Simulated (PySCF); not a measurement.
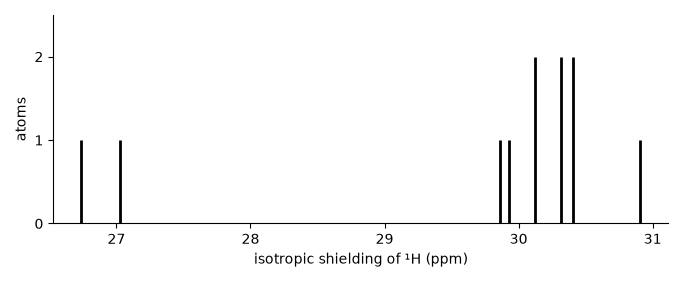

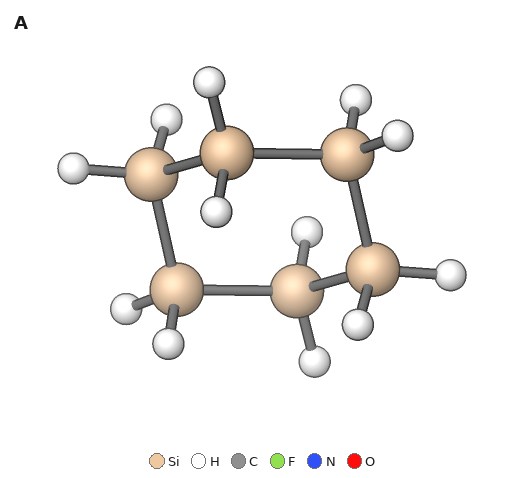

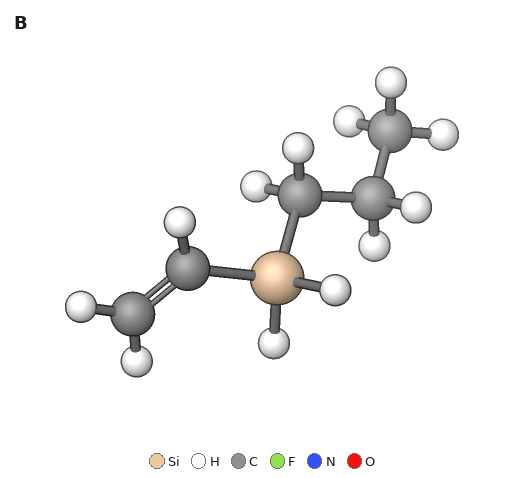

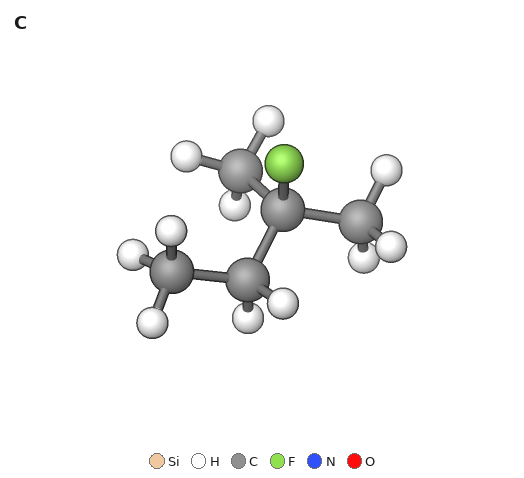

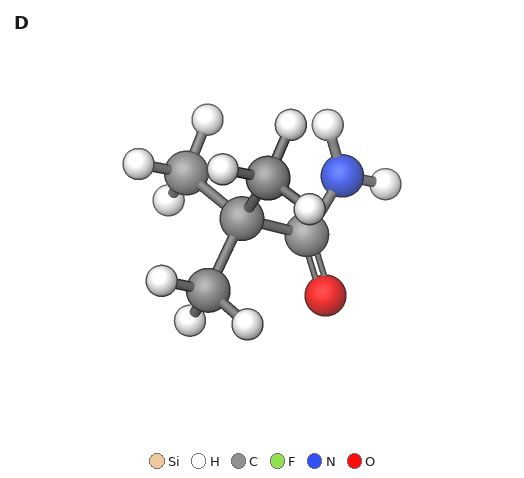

The sticks are computed shieldings of one of the molecules, for one fixed geometry (PBE0-D3(BJ)/def2-SVP) with near-equal lines merged to their mean. Low shielding means a high chemical shift. Method: GIAO CAM-B3LYP/pcSseg-1 NMR shielding, non-relativistic, gas phase (PySCF 2.14.0).

Match the spectrum to a structure.

Answer. D, `CC(C)(C)C(N)=O`. Its 11 H atoms give lines at 26.74, 27.02, 29.86, 29.93, 30.13 (2 atoms), 30.32 (2 atoms), 30.41 (2 atoms), 30.91 ppm.

Cost: 4 timed runs behind this (CAM-B3LYP/pcSseg-1 NMR shielding; inputs of 17 to 18 atoms) took 20 to 47 s of wall time each, on one thread (processor not recorded).
